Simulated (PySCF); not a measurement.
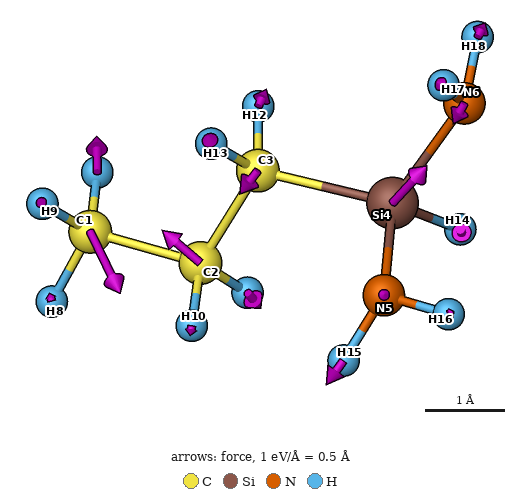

Starting geometry of C₃H₁₂N₂Si with the computed forces as purple arrows. A ball-and-stick model, seen at a tilt.

The start comes from GFN2-xTB. Its atoms were then displaced at random by about 0.01 Å.

These are results of PySCF 2.14.0, density-fitted response routines, PBE0-D3(BJ)/def2-SVP geometry optimisation, gas phase, not measurements. 

What follows when this structure is relaxed?

Answer. It isn't relaxed: the largest force vector, on a C atom, is 2.25 eV/Å. The final displacements have little in common with the starting forces (cosine between the two patterns 0.14). The atom that moves furthest after the best rigid fit is an H atom (0.34 Å). Largest moves by element: H 0.34 Å, N 0.08 Å, Si 0.07 Å, C 0.06 Å. Among the contacts that change: C–H 1.066 → 1.102 Å, C–C 1.557 → 1.522 Å, H–Si 1.471 → 1.505 Å, C–Si 1.856 → 1.885 Å. Bond angles that change, for instance: N–Si–N 101.7° → 106.6°, Si–C–H 111.3° → 106.9°, Si–N–H 116.7° → 120.9°. Among other motions, groups turn about N–Si by about 25°. Over 7 geometry steps the energy falls by 4.46 kcal/mol. Cost: 2 min on 1 thread of Arm Neoverse N1, on a shared host.
